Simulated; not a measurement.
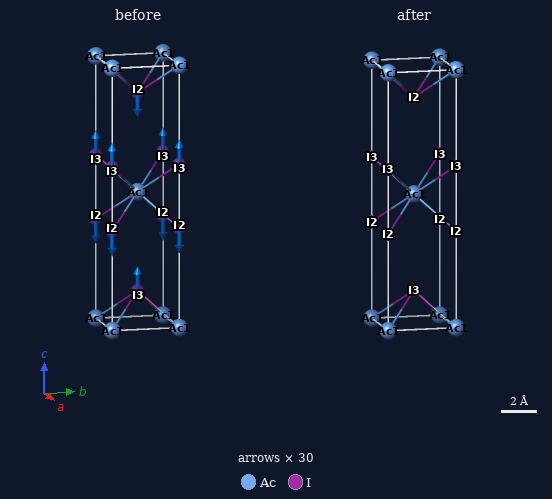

The structure of solid AcI₂ (built on the MoSi2 type) (coarse preliminary run) before (left) and after (right) a relaxation, at one scale. The blue arrows give the displacements (the part carried along by the change of the cell is left out), magnified 30 times.

Style: ball-and-stick. Shown: the conventional cell (2 times the calculation's cell), slightly off an axis. Lengths and directions refer to the drawn axes.

Case: volume 40.216 Å^3/atom.

Theory: DFT LDA, scalar-relativistic, plane waves, PAW. (plane-wave cutoff 600 eV; k-point mesh 6 × 6 × 6; occupations gaussian; smearing width 0.05 eV; no spin polarisation; cell relaxed at fixed volume; force threshold 0.01 eV/Å; at most 40 steps)

> Describe what moved and what it gained.

The largest moves relative to the cell, 0.048 Å, are those of I2 and I3. I2 goes along −c. Ac stays in place. The drawn cell changes at constant volume: a = b 3.968 → 4.002 Å (+0.8 %), c 15.325 → 15.068 Å (−1.7 %). Near-neighbour distances that change, for instance: Ac1–I2 3.378 → 3.407 Å. The space group stays I4/mmm (No. 139). After 3 accepted moves (4 points after the start) the energy has fallen by 3.0 meV per atom. Largest force component: 0.15 eV/Å at the start, 0.0017 eV/Å at the end. The pressure goes from 0.02 to −0.95 GPa. At 1 point the geometry stayed and the basis and grid were re-selected for the new cell (energy shift of less than 0.05 meV per atom at most each time). Cost: 40 s on 4 threads of Arm Neoverse N1, on a shared host, peak memory 0.8 GiB.

Limits of the set-up: an odd number of electrons was run without spin polarisation, which fails if the electron would localise.
